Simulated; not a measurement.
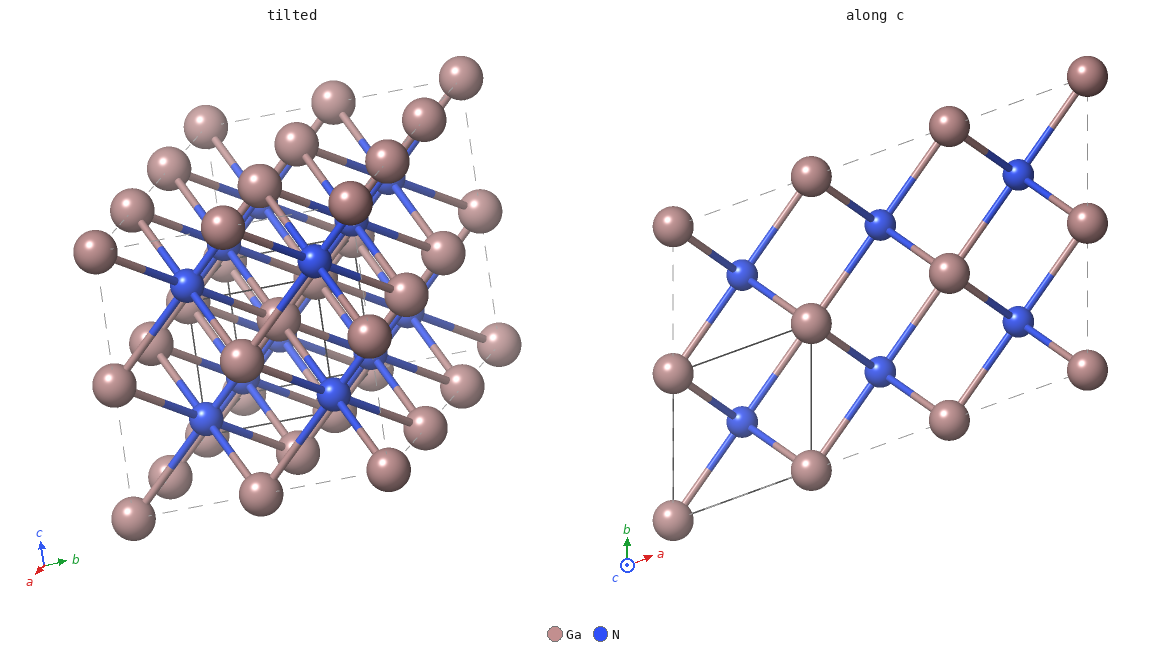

A ball-and-stick rendering, viewed slightly off an axis and along the c axis. A block of 3×2×2 cells is shown, with one simulation cell in solid outline.

The run was set up as follows:
```yaml
crystal:
  lattice:
    - [0.0372019861, 2.1035469157, 2.1035469157]
    - [2.1035469157, 0.0372019861, 2.1035469157]
    - [2.1035469157, 2.1035469157, 0.0372019861]
  atoms:
    - { symbol: Ga, position: [0.0, 0.0, 0.0] }
    - { symbol: "N", position: [0.5, 0.5, 0.5] }
kpoints:
  mp_grid: { grid: [8, 8, 8] }
hamiltonian:
  xc: r2scan
scf:
  occupations: { method: fixed }
dielectric: {}
```
Run as:
```sh
dft run input.yaml --threads 2 --pin off --max-ram 29491MiB --backend cpu --events-out ev --progress --plain --runs-dir out
```

All computed values are from the program, DFT, r2SCAN, plane waves, PAW. Settings: 500 eV cutoff, k-grid 8×8×8, no spin polarisation.

Question: Does it come out as a metal, or with a gap?

Answer: A semiconductor at this level, with a gap of 1.31 eV, indirect; the smallest direct gap is 3.69 eV.

Question: What is the electronic dielectric constant?

Answer: ε∞ averages 7.0.

The initial geometry was a structure type filled with these elements by a generator (whether the compound takes this form wasn't checked). The cell was then strained or its atoms displaced on purpose. It went into a calculation with the program.

The run behind this (2 atoms in its input) needed 26 s of wall time on 2 threads of AMD EPYC 7R13 (Zen 3), with a peak memory of 0.68 GiB. The host was shared with other jobs. The program was a development build.
